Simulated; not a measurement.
## Run report: Ga, single-point calculation

Ga (P6/mmm, 1 atom in the cell), computed with DFT, PBE, all-electron PAW with datasets made for the crystal, scalar-relativistic, no spin polarisation.

It belongs to a series of runs on one base structure; here: volume scaled by 0.55, crystal datasets.

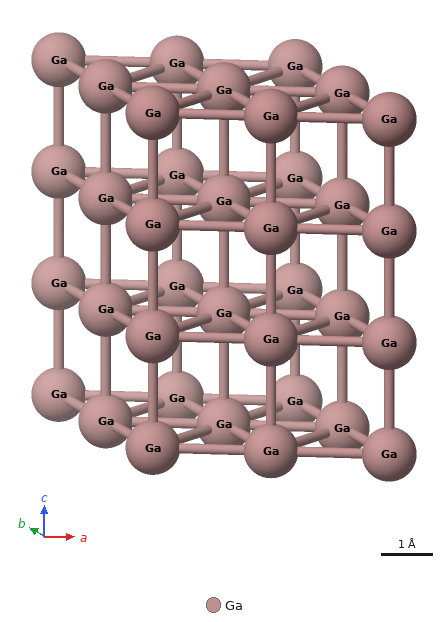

*The structure as given in the input (ball-and-stick view of the cell of the calculation, repeated 2 × 2 × 3, seen slightly off an axis).*

Results in brief:

- outcome: converged
- space group (tolerance 0.01 Å): P6/mmm (191)
- electrons in bands (core shells apart): 13
- free energy: −52897.8470 eV
- Fermi energy: 23.246 eV
- pressure: 128.19 GPa
- largest force (length of the vector): under 0.001 eV/Å
- hardware: 1 thread of AMD EPYC (Zen 5), 16 GiB of memory available, shared host
- wall time: 5.1 s
- peak memory: 0.51 GiB

Notes:

The cell is under a pressure of 128 GPa at this level, so it is not at its equilibrium volume.

Input:
```yaml
crystal:
  lattice:
    - [2.3349176698, 0.0, 0.0]
    - [-1.1674588349, 2.0220980178, 0.0]
    - [0.0, 0.0, 2.2573550916]
  atoms:
    - { symbol: Ga, position: [0.0, 0.0, 0.0] }
kpoints:
  mp_grid: { grid: [17, 17, 15] }
scf:
  occupations: { method: fermi_dirac, width: 0.05 }
hamiltonian:
  xc: pbe
  pseudopotentials: { kind: all_electron, datasets: crystal }
output:
  forces: true
  stress: true
  eigenvalues: true
```

Launch command:
```bash
dft run input.yaml --threads 1 --pin off --max-ram 2048MiB --backend cpu --events-out ev --progress --plain --runs-dir out
```

Log:
```
hamiltonian.pseudopotentials.datasets: crystal makes datasets for this crystal and solves the spheres of its atoms anew in each pass: cutoff 400.0 eV, the density's 1600.0 eV; recipe 65b8a4cada00.33, for an error of 0.50 meV an atom under PBE, 0.5 meV for the cell; an energy difference from a run of another recipe may be off by several times the error for the cell, under r2SCAN by more, where some 0.1 meV an atom stays at smaller errors; Ga in spheres of 1.127 Å, 13 of its electrons in bands, 8 on its site; only band paths and densities of states list, in semicore columns, the levels of the semicore shells that are solved separately: 3s of Ga, 3p of Ga
Engine: dft, x86_64-unknown-linux-gnu
Pseudopotentials: kind: all_electron
Pseudopotential: Ga, paw, valence charge 21, recommended cutoff 400 eV (normal), crystal/all_electron/pbe/scalar/gaussian/Ga, Koelling and Harmon's equation, gaussian nucleus
Functional definition: PBE
  parameter kappa = 0.804
  parameter beta = 0.06672455060314922
  exchange = pbe_x(kappa = kappa, mu = beta*pi^2/3)
  correlation = pbe_c(beta = beta)
Crystal: 1 atoms, lattice volume = 10.658 Å³
Basis set: ecut = 400 eV, 199 PW (Γ), exchange–correlation on 32×32×30 points (8 copies of the dense FFT grid, shifted against one another)
Bands: 11, of which v1, the nominal top of the filled ones, is band 7 counted from 1 (6 counted from 0)
Symmetry: 24 space group operations
Space group: P6/mmm (ITA 191), of the structure as read, at distance tolerance 2.2e-5 Å
k-points: 264 of 4335
Non-local potential: Ga, projectors of the file, l = 0: 1, l = 1: 1, l = 2: 2
PAW form: soft (Blöchl's): semilocal exchange-correlation on the pseudo side does not see the compensation charge
PAW one-centre angular grid: Ga, 590 points (default); XC on its mesh's 1851 points in the sphere
Initial density: superposition of atomic densities (neutral atoms: chi_scale 0, normalization atom)
Initial wavefunctions: pseudopotential atomic-orbital guess
Functional: x = pbe(κ = 0.804, μ = 0.2195149727645171), c = pbe(β = 0.06672455060314922)
iter 1 solved again at ethr=1.93e-3 eV; its pass at ethr=1.00e-1 eV (dr2=2.51e-1 eV) is discarded
SCF iter   1: F=—  HF=-52897.927191 eV  |F-HF|=—  |Δ(HF+E_count)|=         —  Δρ=5.68e-2  dr2=2.31e-1  ethr=1.93e-3  ⟨swp⟩=2.6  Hψ=15991  notcnv=0
preconditioner: auto → none  [metal: Δε(μ)=0.009 eV  Ē_g=26.300 eV  σ=0.050 eV  W_gap=0.05  n_scr=2 (ndim 8)  ℏωp=41.0 eV  f_vac=0.000  D(μ)=0.40/eV (n_scr^D=0)  sad-step TF]
SCF iter   2: F=—  HF=-52897.879866 eV  |F-HF|=—  |Δ(HF+E_count)|=   4.73e-2  Δρ=3.18e-2  dr2=7.40e-2  ethr=1.78e-3  ⟨swp⟩=2.0  Hψ=5811  notcnv=0
iter 3 solved again at ethr=5.23e-5 eV; its pass at ethr=5.69e-4 eV (dr2=6.80e-3 eV) is discarded
SCF iter   3: F=—  HF=-52897.852282 eV  |F-HF|=—  |Δ(HF+E_count)|=   2.76e-2  Δρ=9.44e-3  dr2=6.67e-3  ethr=5.23e-5  ⟨swp⟩=2.1  Hψ=12425  notcnv=0  defer=2
SCF iter   4: F=—  HF=-52897.846099 eV  |F-HF|=—  |Δ(HF+E_count)|=   6.18e-3  Δρ=2.13e-3  dr2=1.32e-4  ethr=5.13e-5  ⟨swp⟩=3.0  Hψ=7505  notcnv=0
SCF iter   5: F=—  HF=-52897.846948 eV  |F-HF|=—  |Δ(HF+E_count)|=   8.49e-4  Δρ=8.37e-4  dr2=2.45e-5  ethr=1.02e-6  ⟨swp⟩=3.0  Hψ=5161  notcnv=0
SCF iter   6: F=—  HF=-52897.846991 eV  |F-HF|=—  |Δ(HF+E_count)|=   4.27e-5  Δρ=3.11e-4  dr2=3.73e-6  ethr=1.89e-7  ⟨swp⟩=3.0  Hψ=6928  notcnv=0
SCF iter   7: F=—  HF=-52897.846997 eV  |F-HF|=—  |Δ(HF+E_count)|=   6.92e-6  Δρ=5.13e-5  dr2=1.15e-7  ethr=2.87e-8  ⟨swp⟩=3.0  Hψ=5113  notcnv=0
SCF iter   8: F=-52897.846998 eV  HF=-52897.846998 eV  |F-HF|=2.91e-10  |Δ(HF+E_count)|=   1.20e-7  Δρ=1.72e-6  dr2=8.62e-11  ethr=8.83e-10  ⟨swp⟩=3.0  Hψ=5515  notcnv=0
SCF 1 converged in 8 iterations: F = -52897.846998 eV  dr2 = 8.62e-11
  Residual-converged pass: ⟨swp⟩=3.1  Hψ=5550  notcnv=0  max |occ|·‖R‖ = 3.7e-6 eV (tolerance 3.7e-6 eV)  dr2=9.78e-11  dr2_onsite=7.87e-10  max |Δocc| = 2.4e-9
  greatest PAW one-centre occupation: 0.981 electrons in one spin orbital (limit 2), on the Ga atom at site 0 (counted from 0), in its partial waves of l = 2
SCF converged after 8 iterations
Free energy (F): -52897.846998 eV
Harris-Foulkes:  -52897.846998 eV  (|F-HF|=2.91e-10)
Internal energy: -52897.843826 eV  (E = F + TS)
E sigma→0 (E₀):  -52897.845412 eV
Entropy (-TS):   -0.003171 eV (-3.171 meV/atom)
Past the cutoff: the bands carry plane waves up to 1.75 times it, of which those up to 1.5 times it add -0.000197 eV an atom, each by itself; the spheres take 0.000284 eV an atom off the energy for waves past 1.75 times it
By the cutoff:   a pressure is off by up to 0.010 GPa (1.2 times the spheres' own share and the shells' term, over an atom's volume, and 0.004 GPa: a bound that held against runs at twice the plane waves)
Past the cutoffs: a stress includes 0.0036 GPa for waves and charges beyond them, in addition to the slope of what the spheres take
In the spheres:  the bands' charges fall short by 1.6e-7 e at most (sound up to 1e-3), those of shells solved beside the bands by 3.3e-8 e (sound up to 5e-4)
Fermi energy:    23.245848 eV
--- Per-component energies (eV) ---
  E_band       = 124.692704
  E_kinetic    = 119.508544
  E_local      = -3132.977288  (includes V_loc(G=0)·N_el)
  E_nonlocal   = -90.337480
  E_hartree    = 1613.499240
  E_xc         = -52.908034
  E_vxc        = -65.464919  (∫ρ·V_xc dr)
  E_paw        = -55711.744756  (= ΣΔE_a)
  E_vpaw       = -8415.304101  (= ΣTr[D̂ρ^β])
  E_ewald      = -4125.153853
  E_smearing   = -0.003171  (= −TS)
  E_closure    = 8482.269800  (closes the sum)
  Σ components = -52897.846998   (vs F -52897.846998, Δ=0.00e0)
  The terms above E_closure are by the made datasets' own strengths, without shells solved beside the bands.
--- Forces (eV/Å), atoms counted from 1 ---
  atom   1  Ga     0.00000000    -0.00000000     0.00000000
  max |Σ_I F_I| component: 8.22e-33 eV/Å
--- Stress (GPa, compression-positive) ---
      128.142539       0.000000       0.000000
        0.000000     128.142539       0.000000
        0.000000       0.000000     128.293317
  P = ⅓ Tr σ = 128.1928 GPa (1281.928 kbar)
  It holds what live shells' own plane waves past their cutoff add
--- Band table (eV; the first three rows and the last of 264) ---
  k-point 0: bands = ["6.2236", "6.9036", "7.1473", "7.1473", "8.0873", "8.0873", "35.5898", "39.4082", "42.6593"]
  k-point 1: bands = ["6.2493", "7.0556", "7.1518", "7.1518", "8.0665", "8.0665", "33.4531", "41.6151", "42.8354"]
  k-point 2: bands = ["6.3192", "7.1646", "7.1646", "7.5135", "8.0080", "8.0080", "30.2511", "43.3584", "43.3584"]
  k-point 263: bands = ["6.7809", "6.9378", "7.3207", "7.5645", "8.3456", "24.7476", "24.8553", "26.4375", "30.1047"]
```
